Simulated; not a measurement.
# Y₂N: single-point calculation

Y₂N (Pn-3m, 6 atoms in the cell), computed with DFT PBE, scalar-relativistic, plane waves, PAW, no spin polarisation.

The structure was made by swapping elements on the sites of another compound; it need not be a known phase. It belongs to a series of runs on one base structure; here: cuprite type (Pn-3m, No. 224). Figures and captions count atoms from 1; the log counts them from 0 in places.

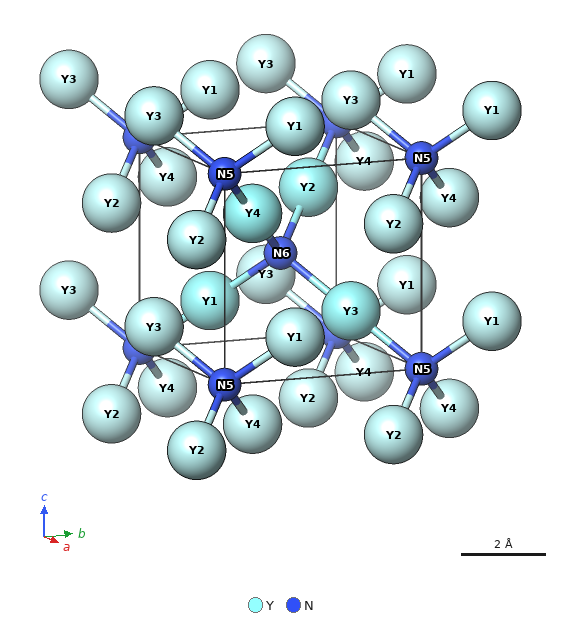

Fig. 1: The structure (ball-and-stick view of the cell of the calculation, seen slightly off an axis; neighbours outside the cell are drawn fainter; atoms are numbered from 1 in the order of the input). Near neighbours in the crystal (not all of them lie inside the picture): Y has 2 N at 2.23 Å; N has 4 Y at 2.23 Å.

### The input
```yaml
crystal:
  lattice:
    - [5.1506007779, 0.0, 0.0]
    - [0.0, 5.1506007779, 0.0]
    - [0.0, 0.0, 5.1506007779]
  atoms:
    - { symbol: "Y", position: [0.25, 0.25, 0.25] }
    - { symbol: "Y", position: [0.25, 0.75, 0.75] }
    - { symbol: "Y", position: [0.75, 0.75, 0.25] }
    - { symbol: "Y", position: [0.75, 0.25, 0.75] }
    - { symbol: "N", position: [0.0, 0.0, 0.0] }
    - { symbol: "N", position: [0.5, 0.5, 0.5] }
basis:
  ecutwfc: 420
kpoints:
  mp_grid: { grid: [4, 4, 4] }
hamiltonian:
  xc: pbe
scf:
  occupations: { method: gaussian, width: 0.1 }
  lower_state_search: "off"
output:
  forces: true
  stress: true
  eigenvalues: true
```

Launch command:
```bash
dft run input.yaml --threads 1 --pin off --max-ram 2560MiB --backend cpu --events-out ev --progress --plain --runs-dir out
```

### Output
```
Engine: dft, x86_64-unknown-linux-gnu
Pseudopotentials: kind: paw
Pseudopotential: Y, paw, valence charge 11, recommended cutoff 420 eV (normal), Y.paw
Pseudopotential: N, paw, valence charge 5, recommended cutoff 420 eV (normal), N.paw
Functional definition: PBE
  parameter kappa = 0.804
  parameter beta = 0.06672455060314922
  exchange = pbe_x(kappa = kappa, mu = beta*pi^2/3)
  correlation = pbe_c(beta = beta)
Crystal: 6 atoms, lattice volume = 136.639 Å³
Basis set: ecut = 420 eV, 2721 PW (Γ), exchange–correlation on 72×72×72 points (8 copies of the dense FFT grid, shifted against one another)
Bands: 33, of which v1, the nominal top of the filled ones, is band 27 counted from 1 (26 counted from 0)
Symmetry: 48 space group operations
Space group: Pn-3m (ITA 224), of the structure as read, at distance tolerance 5.2e-5 Å
k-points: 10 of 64
Non-local potential: Y, projectors of the file, l = 0: 3, l = 1: 2, l = 2: 2, l = 3: 1
Non-local potential: N, projectors of the file, l = 0: 2, l = 1: 2, l = 2: 1
PAW form: soft (Blöchl's): semilocal exchange-correlation on the pseudo side does not see the compensation charge
PAW one-centre angular grid: Y, 590 points (default); XC on 64 Gauss nodes
PAW one-centre angular grid: N, 110 points (default); XC on 64 Gauss nodes
Initial density: superposition of atomic densities (neutral atoms: chi_scale 0, normalization atom), corrected by the library's trained network
Initial wavefunctions: pseudopotential atomic-orbital guess
Functional: x = pbe(κ = 0.804, μ = 0.2195149727645171), c = pbe(β = 0.06672455060314922)
SCF iter   1: F=—  HF=-16167.112846 eV  |F-HF|=—  |Δ(HF+E_count)|=         —  Δρ=4.51e-3  dr2=1.99e-2  ethr=1.77e-3  ⟨swp⟩=5.4  Hψ=1292  notcnv=0
preconditioner: auto → Kerker (q_TF=auto, 2.337 Å⁻¹)  [metal: Δε(μ)=0.117 eV  Ē_g=5.504 eV  σ=0.100 eV  W_gap=0.48  n_scr=26 (ndim 8)  ℏωp=14.9 eV  f_vac=0.000  D(μ)=5.38/eV (n_scr^D=32)]
SCF iter   2: F=—  HF=-16167.110280 eV  |F-HF|=—  |Δ(HF+E_count)|=   2.57e-3  Δρ=2.46e-3  dr2=8.61e-3  ethr=3.68e-5  ⟨swp⟩=1.8  Hψ=487  notcnv=0
SCF iter   3: F=—  HF=-16167.109880 eV  |F-HF|=—  |Δ(HF+E_count)|=   4.00e-4  Δρ=1.71e-3  dr2=3.78e-3  ethr=1.60e-5  ⟨swp⟩=2.6  Hψ=546  notcnv=0
SCF iter   4: F=—  HF=-16167.109360 eV  |F-HF|=—  |Δ(HF+E_count)|=   5.20e-4  Δρ=3.80e-4  dr2=1.36e-4  ethr=7.00e-6  ⟨swp⟩=2.0  Hψ=423  notcnv=0
SCF iter   5: F=—  HF=-16167.109395 eV  |F-HF|=—  |Δ(HF+E_count)|=   3.45e-5  Δρ=8.07e-5  dr2=9.33e-6  ethr=2.52e-7  ⟨swp⟩=2.7  Hψ=479  notcnv=0
SCF iter   6: F=—  HF=-16167.109420 eV  |F-HF|=—  |Δ(HF+E_count)|=   2.54e-5  Δρ=1.86e-5  dr2=6.93e-7  ethr=1.73e-8  ⟨swp⟩=2.0  Hψ=421  notcnv=0
SCF iter   7: F=-16167.109420 eV  HF=-16167.109420 eV  |F-HF|=2.57e-9  |Δ(HF+E_count)|=   5.22e-9  Δρ=3.60e-6  dr2=2.85e-8  ethr=1.85e-10  ⟨swp⟩=8.1  Hψ=1311  notcnv=0
SCF 1 converged in 7 iterations: F = -16167.109420 eV  dr2 = 2.85e-8
  greatest PAW one-centre occupation: 0.993 electrons in one spin orbital (limit 2), on the Y atom at site 3 (counted from 0), in its partial waves of l = 0
SCF converged after 7 iterations
Free energy (F): -16167.109420 eV
Harris-Foulkes:  -16167.109420 eV  (|F-HF|=2.57e-9)
Internal energy: -16167.081361 eV  (E = F + TS)
E sigma→0 (E₀):  -16167.095391 eV
Entropy (-TS):   -0.028059 eV (-4.676 meV/atom)
Fermi energy:    9.847486 eV
--- Per-component energies (eV) ---
  E_band       = -429.118537
  E_kinetic    = 1487.777851
  E_local      = -2938.787624  (includes V_loc(G=0)·N_el)
  E_nonlocal   = 292.323351
  E_hartree    = 966.814363
  E_xc         = -816.617178
  E_vxc        = -953.135711  (∫ρ·V_xc dr)
  E_paw        = -11555.660949  (= ΣΔE_a)
  E_vpaw       = -250.923626  (= ΣTr[D̂ρ^β])
  E_aug_tail   = 0.000191  (compensation charges beyond the density's cutoff)
  E_ewald      = -3602.931365
  E_smearing   = -0.028059  (= −TS)
  E_closure    = 0.000000  (closes the sum)
  Σ components = -16167.109420   (vs F -16167.109420, Δ=0.00e0)
--- Forces (eV/Å), atoms counted from 1 ---
  atom   1  Y      0.00000000     0.00000000    -0.00000000
  atom   2  Y      0.00000000    -0.00000000    -0.00000000
  atom   3  Y      0.00000000     0.00000000    -0.00000000
  atom   4  Y      0.00000000     0.00000000     0.00000000
  atom   5  N      0.00000000     0.00000000     0.00000000
  atom   6  N      0.00000000     0.00000000    -0.00000000
  max |Σ_I F_I| component: 2.31e-18 eV/Å
--- Stress (GPa, compression-positive) ---
        5.179398       0.000000       0.000000
        0.000000       5.179398       0.000000
        0.000000       0.000000       5.179398
  P = ⅓ Tr σ = 5.1794 GPa (51.794 kbar)
--- Band table (eV; the first three rows and the last of 10) ---
  k-point 0: bands = ["-32.2757", "-32.1922", "-32.1922", "-32.1922", "-12.8950", "-12.6435", "-12.6435", "-12.3501", "-12.3501", "-12.3501", "-12.2899", "-12.2899", "-12.2899", "-12.0230", "-12.0230", "-12.0230", "-3.9005", "-1.7454", "5.6579", "5.6579", "5.6579", "6.3351", "8.6516", "8.6516", "8.6516", "9.2047", "9.2047", "9.7311", "9.7311", "9.7311", "11.7830", "11.7830", "13.7715"]
  k-point 1: bands = ["-32.2635", "-32.2045", "-32.1922", "-32.1922", "-12.7908", "-12.6017", "-12.5869", "-12.3942", "-12.3547", "-12.3427", "-12.3427", "-12.2806", "-12.2806", "-12.1596", "-12.0447", "-12.0447", "-3.5961", "-2.0851", "5.9791", "5.9791", "5.9999", "6.6342", "7.9777", "7.9777", "8.2026", "9.4590", "9.4712", "9.8595", "10.4120", "10.4120", "11.2015", "11.2637", "13.1983"]
  k-point 2: bands = ["-32.2341", "-32.2341", "-32.1921", "-32.1921", "-12.5416", "-12.5416", "-12.4991", "-12.4991", "-12.4244", "-12.4244", "-12.3389", "-12.3389", "-12.2635", "-12.2635", "-12.0706", "-12.0706", "-2.8571", "-2.8571", "6.6044", "6.6044", "6.6767", "6.6767", "7.1605", "7.1605", "8.4334", "8.4334", "10.2110", "10.2110", "10.7359", "10.7359", "11.2698", "11.2698", "12.6386"]
  k-point 9: bands = ["-32.2194", "-32.2106", "-32.2106", "-32.2106", "-12.9292", "-12.6759", "-12.6759", "-12.6759", "-12.2356", "-12.2356", "-12.2356", "-12.2347", "-12.2347", "-12.0308", "-12.0308", "-12.0308", "-3.8394", "-1.7641", "5.9636", "5.9636", "5.9636", "7.9591", "7.9591", "7.9591", "8.6036", "8.6036", "8.6036", "11.6193", "11.6193", "11.6193", "11.6906", "11.6906", "12.1865"]
```

### Results in brief

- outcome: converged
- space group (tolerance 0.01 Å): Pn-3m (224)
- electrons treated: 54
- free energy: −16167.1094 eV
- Fermi energy: 9.847 eV
- gap on the k-point mesh: none (metallic)
- pressure: 5.18 GPa
- largest force (length of the vector): under 0.001 eV/Å
- hardware: 1 thread of Intel Xeon @ 2.50GHz (Skylake/Cascade Lake), 192 GiB of memory available, shared host
- wall time: 6.1 s
- peak memory: 0.42 GiB

### Notes

The cell is under a pressure of 5.2 GPa at this level, so it is not at its equilibrium volume.
